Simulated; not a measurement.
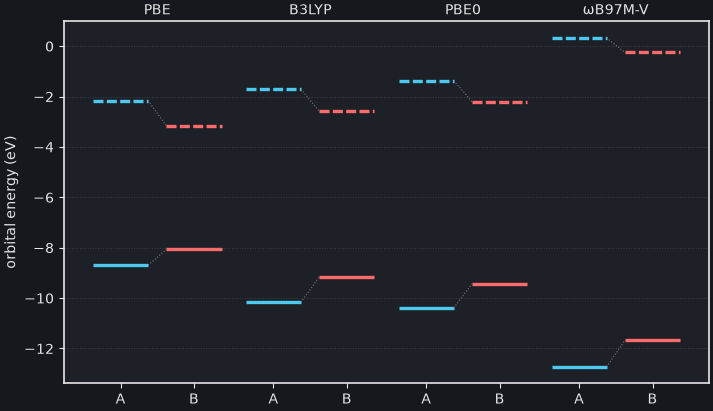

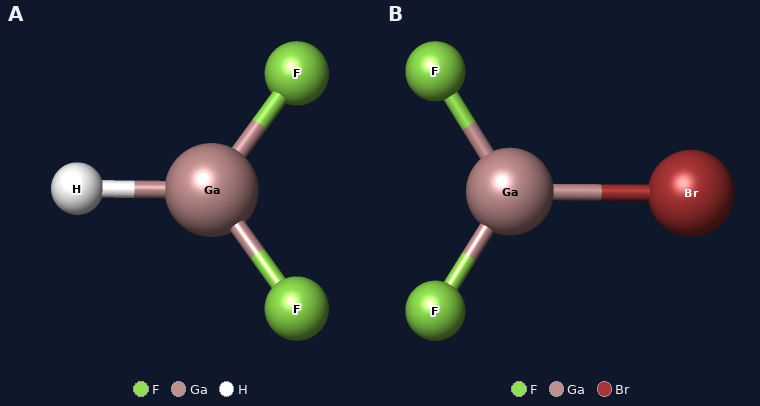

One change: A, GaHF₂ (SMILES [F][GaH][F]), becomes B, GaBrF₂ (SMILES [F][Ga]([F])[Br]). H on Ga is replaced by Br. HOMO (solid) and LUMO (dashed) computed in def2-TZVPP at PBE0-D4/def2-TZVP geometries, both minima by their frequencies, gas phase. Empty levels above zero depend strongly on the basis.

Q: What does the change do to HOMO and LUMO?

A: PBE: the HOMO rises by 0.63 eV, the LUMO falls by 1.00 eV, and the separation goes from 6.53 to 4.90 eV. B3LYP: the HOMO rises by 1.02 eV, the LUMO falls by 0.88 eV, and the separation goes from 8.46 to 6.56 eV. PBE0: the HOMO rises by 0.96 eV, the LUMO falls by 0.84 eV, and the separation goes from 9.02 to 7.22 eV. ωB97M-V: the HOMO rises by 1.06 eV, the LUMO falls by 0.58 eV, and the separation goes from 13.05 to 11.42 eV.

Q: Do the functionals agree on the effect?

A: They agree on the direction for both levels; the HOMO shift lies between 0.63 and 1.06 eV and the LUMO shift between −1.00 and −0.58 eV, while the separations themselves differ by up to 6.5 eV between functionals.
